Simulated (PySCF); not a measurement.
## Geometry relaxation of GaH4ClO2 (part 1 of 2)

- system: GaH4ClO2, SMILES [Cl][Ga].O.O
- method: PBE0-D3(BJ)/def2-SVPD geometry optimisation, gas phase (PySCF 2.14.0)

The run did not end well.

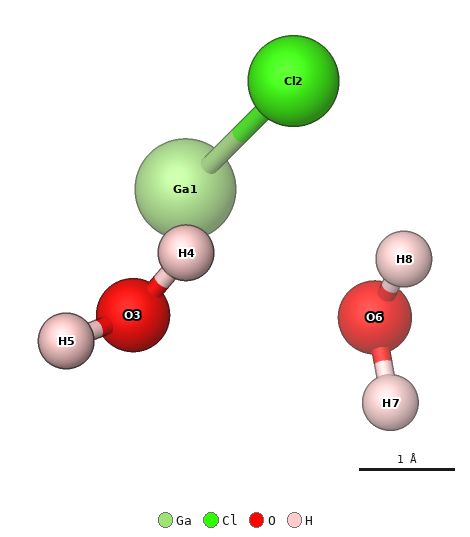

Figure 1. The starting structure (ball-and-stick view, seen at a tilt; atoms are numbered from 1 in the order of the input). Sticks mark near contacts. Bond lengths as drawn: Cl–Ga 2.41 Å and H–O 0.96 to 0.97 Å.

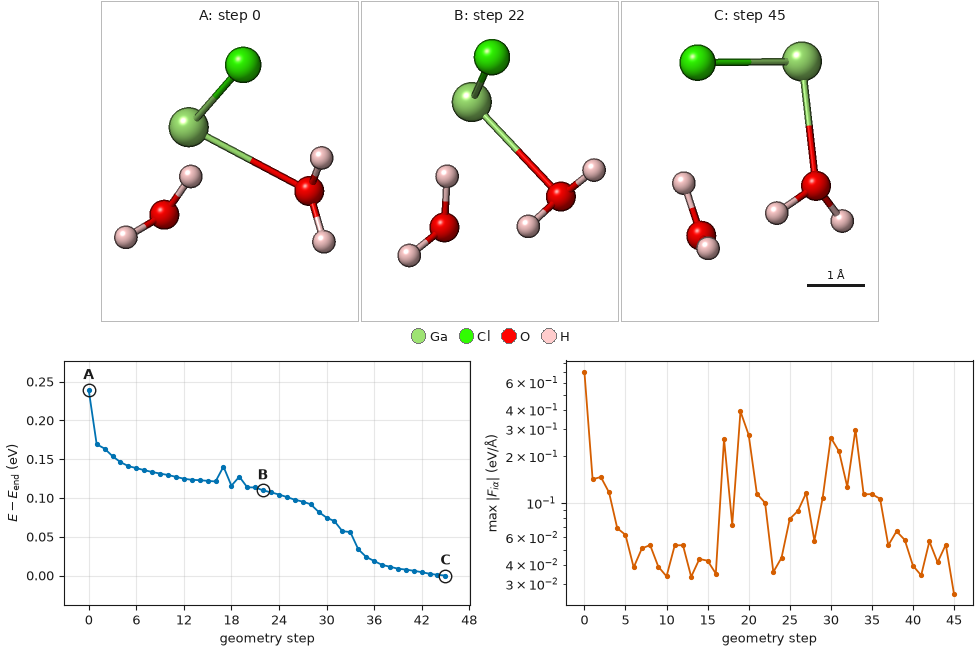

Figure 2. Frames of the relaxation (ball-and-stick view, seen at a tilt) above the curves, on which the letters mark them (steps are counted from 0).

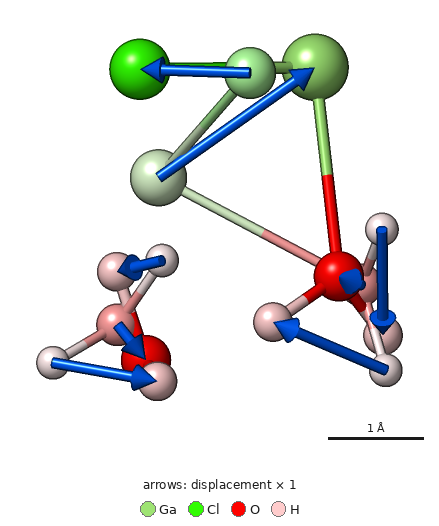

Figure 3. Start (faint) and end (solid) with the displacements as blue arrows, at true length (ball-and-stick view, seen at a tilt). The two geometries are laid on each other by the best rigid fit. The relaxation stopped without meeting its thresholds, so the last structure isn't shown to be converged. After 45 geometry steps the energy has fallen by 0.239 eV. Largest force component: 0.71 eV/Å at the start, 0.026 eV/Å at the end. The largest move after the best rigid fit is that of Ga1, 2.02 Å. By element the largest moves are Ga 2.02 Å, H 1.45 Å, Cl 1.20 Å, O 0.48 Å. Among the contacts that change: Ga1–O6 2.420 → 2.257 Å, Ga1–Cl2 2.409 → 2.366 Å, O6–H7 0.974 → 0.997 Å, O3–H4 0.964 → 0.979 Å. Among the angles that change: Ga1–O6–H8 88.5° → 124.9°, Ga1–O6–H7 133.3° → 119.7°, Cl2–Ga1–O6 78.5° → 87.6°. (Atoms are counted from 1 in the order of the input.)

The input and output of the run follow.

### Input file
```
{"job": {"xc": "PBE0", "basis": "def2-SVPD", "d3": "d3bj", "grid": 2, "kind": "geom", "shake": 0.01}, "charge": 0, "multiplicity": 1, "parts": [{"atoms": "0-1", "charge": 0, "multiplicity": 1}, {"atoms": "2-4", "charge": 0, "multiplicity": 1}, {"atoms": "5-7", "charge": 0, "multiplicity": 1}]}
Ga     1.089625     0.702786    -0.789383
Cl     0.808130    -0.372868     1.347703
O      1.926278    -1.596133    -1.147305
H      1.697300    -1.692576    -0.215778
H      1.773094    -2.426974    -1.605970
O      3.322781     0.862861     0.128540
H      4.165369     0.421259    -0.082476
H      2.993731     0.456447     0.934029
```

The first line tells a small driver script what to run in PySCF; the rest is the geometry in Å.

Run as:
```bash
OMP_NUM_THREADS=1 python <driver script> task.json out
```

### The program's output
```
step   0  E = -2536.95333330  max force = 0.013742
step   1  E = -2536.95589741  max force = 0.002767
step   2  E = -2536.95610250  max force = 0.002867
step   3  E = -2536.95646185  max force = 0.002277
step   4  E = -2536.95674342  max force = 0.001338
step   5  E = -2536.95693333  max force = 0.001212
step   6  E = -2536.95702608  max force = 0.000746
step   7  E = -2536.95712374  max force = 0.000990
step   8  E = -2536.95721064  max force = 0.001040
step   9  E = -2536.95728645  max force = 0.000755
step  10  E = -2536.95735354  max force = 0.000654
step  11  E = -2536.95744122  max force = 0.001037
step  12  E = -2536.95752969  max force = 0.001039
step  13  E = -2536.95758122  max force = 0.000650
step  14  E = -2536.95759960  max force = 0.000847
step  15  E = -2536.95763040  max force = 0.000825
step  16  E = -2536.95766029  max force = 0.000681
step  17  E = -2536.95695513  max force = 0.005038
step  18  E = -2536.95785993  max force = 0.001411
step  19  E = -2536.95743387  max force = 0.007602
step  20  E = -2536.95793727  max force = 0.005362
step  21  E = -2536.95794336  max force = 0.002232
step  22  E = -2536.95808162  max force = 0.001948
step  23  E = -2536.95817629  max force = 0.000696
step  24  E = -2536.95827825  max force = 0.000861
step  25  E = -2536.95839838  max force = 0.001535
step  26  E = -2536.95852562  max force = 0.001731
step  27  E = -2536.95861508  max force = 0.002259
step  28  E = -2536.95873986  max force = 0.001110
step  29  E = -2536.95910010  max force = 0.002086
step  30  E = -2536.95937199  max force = 0.005148
step  31  E = -2536.95954044  max force = 0.004193
step  32  E = -2536.96001510  max force = 0.002479
step  33  E = -2536.96005616  max force = 0.005807
step  34  E = -2536.96086782  max force = 0.002212
step  35  E = -2536.96123438  max force = 0.002221
step  36  E = -2536.96142685  max force = 0.002071
step  37  E = -2536.96161289  max force = 0.001037
step  38  E = -2536.96169929  max force = 0.001278
step  39  E = -2536.96179226  max force = 0.001124
step  40  E = -2536.96183520  max force = 0.000766
step  41  E = -2536.96189071  max force = 0.000663
step  42  E = -2536.96195641  max force = 0.001098
step  43  E = -2536.96203311  max force = 0.000806
step  44  E = -2536.96208488  max force = 0.001048
step  45  E = -2536.96211823  max force = 0.000502
optimisation not converged
```

### Trajectory as extended XYZ (Å, eV, eV/Å), 46 frames, from step=0 to step=45
```
8
Properties=species:S:1:pos:R:3:forces:R:3 step=0 energy=-69034.01647
Ga    1.0896    0.7028   -0.7894   -0.1442   0.2148  -0.3549
Cl    0.8081   -0.3729    1.3477    0.1029  -0.0211   0.1174
O     1.9263   -1.5961   -1.1473    0.3549   0.1180  -0.4538
H     1.6973   -1.6926   -0.2158   -0.1910  -0.3681   0.4331
H     1.7731   -2.4270   -1.6060   -0.1172   0.0594   0.0944
O     3.3228    0.8629    0.1285    0.7066   0.0207  -0.4016
H     4.1654    0.4213   -0.0825   -0.5997   0.2299   0.0196
H     2.9937    0.4565    0.9340   -0.1123  -0.2536   0.5458
8
Properties=species:S:1:pos:R:3:forces:R:3 step=1 energy=-69034.08624
Ga    1.0747    0.7101   -0.8485    0.0790  -0.0872   0.1122
Cl    0.8400   -0.3418    1.3325   -0.0733   0.0115   0.0414
O     2.0046   -1.6289   -1.0977    0.1339  -0.0595   0.1059
H     1.7452   -1.8211   -0.1781   -0.0502   0.0782  -0.1051
H     1.7368   -2.3813   -1.6320   -0.0491   0.0152  -0.0362
O     3.2967    0.9113    0.1827   -0.0284   0.1176   0.0900
H     4.0286    0.4003   -0.1721    0.0491  -0.0922  -0.0660
H     3.0412    0.4869    1.0197   -0.0612   0.0164  -0.1423
8
Properties=species:S:1:pos:R:3:forces:R:3 step=2 energy=-69034.09182
Ga    1.1128    0.6797   -0.8170   -0.1080   0.0818  -0.1077
Cl    0.8042   -0.3425    1.3642    0.1068  -0.0209  -0.0428
O     2.0246   -1.6292   -1.1030    0.1474  -0.0294   0.1214
H     1.7382   -1.8032   -0.1894   -0.0559  -0.0291  -0.0087
H     1.7452   -2.3779   -1.6373   -0.0592   0.0379  -0.0195
O     3.3012    0.9261    0.1568   -0.0142   0.0266   0.0710
H     4.0300    0.3956   -0.1807   -0.0187  -0.0524  -0.0418
H     3.0103    0.5027    0.9813    0.0018  -0.0144   0.0281
8
Properties=species:S:1:pos:R:3:forces:R:3 step=3 energy=-69034.10160
Ga    1.0925    0.6884   -0.8267   -0.0157   0.0074  -0.0270
Cl    0.8250   -0.3455    1.3553    0.0244  -0.0030  -0.0036
O     2.0427   -1.6323   -1.0826    0.1171  -0.0459   0.0017
H     1.7322   -1.8172   -0.1800   -0.0502   0.0065   0.0304
H     1.7526   -2.3621   -1.6381   -0.0338   0.0493  -0.0005
O     3.2984    0.9273    0.1599    0.0461   0.0424  -0.0139
H     4.0169    0.3866   -0.1868   -0.0735  -0.0205  -0.0077
H     3.0063    0.5031    0.9831   -0.0144  -0.0362   0.0205
8
Properties=species:S:1:pos:R:3:forces:R:3 step=4 energy=-69034.10926
Ga    1.0831    0.6840   -0.8329    0.0335  -0.0170   0.0153
Cl    0.8414   -0.3466    1.3543   -0.0369  -0.0035   0.0196
O     2.0846   -1.6379   -1.0537    0.0688  -0.0281  -0.0606
H     1.7271   -1.8240   -0.1690   -0.0229   0.0200   0.0471
H     1.7673   -2.3325   -1.6388   -0.0114   0.0318   0.0120
O     3.2890    0.9344    0.1575    0.0615   0.0377  -0.0520
H     3.9776    0.3671   -0.2074   -0.0679  -0.0105  -0.0027
H     2.9927    0.5066    0.9778   -0.0247  -0.0304   0.0215
8
Properties=species:S:1:pos:R:3:forces:R:3 step=5 energy=-69034.11443
Ga    1.0840    0.6778   -0.8329    0.0331  -0.0151   0.0265
Cl    0.8415   -0.3512    1.3564   -0.0479   0.0010   0.0110
O     2.1385   -1.6452   -1.0243    0.0125   0.0120  -0.0623
H     1.7341   -1.8197   -0.1565    0.0111   0.0178   0.0310
H     1.7849   -2.2986   -1.6354    0.0075  -0.0002   0.0202
O     3.2797    0.9412    0.1485    0.0243   0.0076  -0.0275
H     3.9223    0.3358   -0.2384   -0.0350  -0.0176  -0.0010
H     2.9773    0.5163    0.9694   -0.0056  -0.0055   0.0020
8
Properties=species:S:1:pos:R:3:forces:R:3 step=6 energy=-69034.11695
Ga    1.0886    0.6771   -0.8307    0.0056   0.0000   0.0153
Cl    0.8295   -0.3543    1.3563   -0.0265   0.0019  -0.0070
O     2.1703   -1.6448   -1.0143   -0.0116   0.0384  -0.0244
H     1.7519   -1.8042   -0.1492    0.0240   0.0066   0.0096
H     1.7946   -2.2834   -1.6276    0.0123  -0.0178   0.0164
O     3.2748    0.9383    0.1410   -0.0041  -0.0113   0.0075
H     3.8836    0.3063   -0.2576   -0.0060  -0.0291  -0.0051
H     2.9730    0.5234    0.9678    0.0063   0.0113  -0.0123
8
Properties=species:S:1:pos:R:3:forces:R:3 step=7 energy=-69034.11961
Ga    1.0903    0.6831   -0.8279   -0.0265   0.0167  -0.0040
Cl    0.8073   -0.3585    1.3510    0.0052   0.0045  -0.0209
O     2.2038   -1.6347   -1.0086   -0.0300   0.0509   0.0189
H     1.7841   -1.7741   -0.1395    0.0246  -0.0085  -0.0126
H     1.8072   -2.2708   -1.6110    0.0195  -0.0260   0.0095
O     3.2721    0.9237    0.1294   -0.0248  -0.0160   0.0443
H     3.8382    0.2567   -0.2753    0.0149  -0.0409  -0.0091
H     2.9733    0.5321    0.9687    0.0171   0.0193  -0.0260
8
Properties=species:S:1:pos:R:3:forces:R:3 step=8 energy=-69034.12198
Ga    1.0845    0.6950   -0.8266   -0.0353   0.0250  -0.0122
Cl    0.7845   -0.3602    1.3420    0.0238   0.0072  -0.0227
O     2.2297   -1.6159   -1.0059   -0.0403   0.0385   0.0416
H     1.8166   -1.7396   -0.1305    0.0141  -0.0175  -0.0222
H     1.8254   -2.2637   -1.5904    0.0286  -0.0238   0.0000
O     3.2737    0.9000    0.1170   -0.0223  -0.0046   0.0535
H     3.7973    0.1973   -0.2856    0.0150  -0.0400  -0.0119
H     2.9790    0.5394    0.9708    0.0164   0.0150  -0.0261
8
Properties=species:S:1:pos:R:3:forces:R:3 step=9 energy=-69034.12404
Ga    1.0742    0.7124   -0.8259   -0.0209   0.0205  -0.0075
Cl    0.7668   -0.3580    1.3319    0.0229   0.0113  -0.0121
O     2.2439   -1.5947   -1.0028   -0.0388   0.0047   0.0343
H     1.8357   -1.7123   -0.1243   -0.0016  -0.0145  -0.0170
H     1.8529   -2.2638   -1.5722    0.0352  -0.0134  -0.0085
O     3.2790    0.8741    0.1058   -0.0005   0.0123   0.0330
H     3.7636    0.1393   -0.2897   -0.0028  -0.0237  -0.0115
H     2.9884    0.5456    0.9726    0.0064   0.0027  -0.0106
8
Properties=species:S:1:pos:R:3:forces:R:3 step=10 energy=-69034.12586
Ga    1.0647    0.7320   -0.8244    0.0018   0.0098   0.0071
Cl    0.7565   -0.3500    1.3248    0.0085   0.0140  -0.0010
O     2.2489   -1.5800   -0.9975   -0.0264  -0.0262   0.0132
H     1.8346   -1.6998   -0.1224   -0.0124  -0.0056  -0.0050
H     1.8905   -2.2712   -1.5618    0.0336  -0.0026  -0.0128
O     3.2859    0.8540    0.0980    0.0239   0.0212  -0.0032
H     3.7333    0.0925   -0.2929   -0.0218  -0.0022  -0.0062
H     3.0001    0.5512    0.9745   -0.0072  -0.0084   0.0079
8
Properties=species:S:1:pos:R:3:forces:R:3 step=11 energy=-69034.12825
Ga    1.0543    0.7656   -0.8184    0.0270  -0.0026   0.0295
Cl    0.7434   -0.3325    1.3174   -0.0124   0.0154   0.0050
O     2.2581   -1.5679   -0.9834   -0.0083  -0.0533  -0.0139
H     1.8172   -1.6951   -0.1231   -0.0187   0.0047   0.0067
H     1.9628   -2.2854   -1.5513    0.0250   0.0063  -0.0103
O     3.2965    0.8293    0.0855    0.0371   0.0252  -0.0413
H     3.6742    0.0281   -0.3025   -0.0299   0.0169  -0.0030
H     3.0197    0.5610    0.9747   -0.0198  -0.0126   0.0272
8
Properties=species:S:1:pos:R:3:forces:R:3 step=12 energy=-69034.13066
Ga    1.0487    0.8135   -0.8041    0.0345  -0.0046   0.0445
Cl    0.7257   -0.3068    1.3105   -0.0251   0.0125  -0.0003
O     2.2720   -1.5664   -0.9625    0.0094  -0.0534  -0.0254
H     1.7852   -1.7044   -0.1297   -0.0144   0.0094   0.0057
H     2.0643   -2.3070   -1.5387    0.0067   0.0030  -0.0004
O     3.3090    0.8037    0.0672    0.0181   0.0188  -0.0519
H     3.5856   -0.0406   -0.3184   -0.0117   0.0176  -0.0045
H     3.0472    0.5745    0.9709   -0.0175  -0.0033   0.0324
8
Properties=species:S:1:pos:R:3:forces:R:3 step=13 energy=-69034.13206
Ga    1.0529    0.8487   -0.7880    0.0132  -0.0017   0.0307
Cl    0.7146   -0.2906    1.3074   -0.0187   0.0089  -0.0048
O     2.2748   -1.5806   -0.9535    0.0293  -0.0088  -0.0100
H     1.7585   -1.7241   -0.1403   -0.0042   0.0065  -0.0085
H     2.1220   -2.3317   -1.5325   -0.0138  -0.0090   0.0087
O     3.3146    0.7973    0.0564   -0.0042  -0.0073  -0.0334
H     3.5413   -0.0635   -0.3280    0.0001   0.0119   0.0030
H     3.0626    0.5852    0.9672   -0.0017  -0.0005   0.0144
8
Properties=species:S:1:pos:R:3:forces:R:3 step=14 energy=-69034.13256
Ga    1.0529    0.8826   -0.7721   -0.0089   0.0218   0.0126
Cl    0.6945   -0.2792    1.3012   -0.0031  -0.0034  -0.0154
O     2.2994   -1.5861   -0.9438    0.0083  -0.0101   0.0061
H     1.7573   -1.7191   -0.1460   -0.0068   0.0017  -0.0051
H     2.1716   -2.3476   -1.5147   -0.0073  -0.0125   0.0038
O     3.3161    0.7780    0.0385   -0.0435   0.0102   0.0250
H     3.4786   -0.1013   -0.3386    0.0412  -0.0235  -0.0223
H     3.0810    0.5910    0.9594    0.0201   0.0158  -0.0046
8
Properties=species:S:1:pos:R:3:forces:R:3 step=15 energy=-69034.13340
Ga    1.0560    0.8981   -0.7608   -0.0261   0.0180  -0.0114
Cl    0.6882   -0.2788    1.2994    0.0106  -0.0053  -0.0145
O     2.3002   -1.6007   -0.9487    0.0141   0.0188   0.0233
H     1.7537   -1.7219   -0.1522   -0.0049  -0.0001  -0.0092
H     2.1692   -2.3675   -1.5115   -0.0090  -0.0120   0.0036
O     3.3132    0.7820    0.0362   -0.0341  -0.0107   0.0424
H     3.4905   -0.0945   -0.3416    0.0181  -0.0122  -0.0096
H     3.0820    0.5935    0.9582    0.0313   0.0035  -0.0247
8
Properties=species:S:1:pos:R:3:forces:R:3 step=16 energy=-69034.13421
Ga    1.0517    0.9276   -0.7477   -0.0188   0.0182  -0.0121
Cl    0.6744   -0.2745    1.2916    0.0111  -0.0092  -0.0159
O     2.3101   -1.6085   -0.9458    0.0074   0.0143   0.0221
H     1.7471   -1.7169   -0.1592   -0.0033   0.0009  -0.0048
H     2.1948   -2.3872   -1.4956   -0.0052  -0.0076   0.0038
O     3.3138    0.7713    0.0276   -0.0329  -0.0071   0.0350
H     3.4708   -0.1103   -0.3492    0.0110  -0.0078  -0.0061
H     3.0992    0.5918    0.9549    0.0307  -0.0018  -0.0220
8
Properties=species:S:1:pos:R:3:forces:R:3 step=17 energy=-69034.11502
Ga    0.9968    1.3133   -0.5540    0.1794   0.0913  -0.0247
Cl    0.4946   -0.2090    1.1562   -0.0103  -0.1460   0.0012
O     2.4481   -1.7119   -0.8949   -0.2550  -0.1427   0.0152
H     1.6809   -1.6795   -0.2996   -0.0259  -0.0218   0.0687
H     2.5172   -2.6104   -1.2235    0.0665   0.0111  -0.0253
O     3.3130    0.6246   -0.0893   -0.2271   0.1642  -0.1585
H     3.1792   -0.2925   -0.4145    0.2591   0.0508  -0.0093
H     3.3497    0.5331    0.8670    0.0134  -0.0069   0.1326
8
Properties=species:S:1:pos:R:3:forces:R:3 step=18 energy=-69034.13964
Ga    1.0243    1.1264   -0.6546    0.0566   0.0506  -0.0078
Cl    0.5827   -0.2513    1.2235   -0.0064  -0.0500  -0.0095
O     2.3801   -1.6595   -0.9200   -0.0638  -0.0605   0.0076
H     1.7100   -1.6823   -0.2155   -0.0105   0.0076   0.0381
H     2.3554   -2.5084   -1.3669    0.0338   0.0153  -0.0064
O     3.3118    0.6989   -0.0290   -0.0598   0.0515  -0.0726
H     3.3314   -0.2063   -0.3957    0.0398   0.0036  -0.0015
H     3.2259    0.5646    0.9223    0.0103  -0.0182   0.0520
8
Properties=species:S:1:pos:R:3:forces:R:3 step=19 energy=-69034.12805
Ga    0.9943    1.3908   -0.5063    0.2130   0.0500  -0.0044
Cl    0.4687   -0.2380    1.0889   -0.0737  -0.1432   0.0368
O     2.4581   -1.7423   -0.8768   -0.1884  -0.1845  -0.0423
H     1.6718   -1.6442   -0.3141   -0.0325   0.0203   0.1083
H     2.4897   -2.6619   -1.1501    0.0883   0.0510  -0.0358
O     3.2907    0.6252   -0.0878   -0.1164   0.1394  -0.3909
H     3.2191   -0.2846   -0.4526    0.1189   0.1032   0.0792
H     3.4013    0.4985    0.8559   -0.0092  -0.0362   0.2491
```

Run time: the PBE0-D3(BJ)/def2-SVPD geometry optimisation behind this (8 atoms in its input) lasted 10 min of wall time on one thread of Arm Neoverse N1, with a peak memory of 0.62 GiB. The host was shared with other jobs.
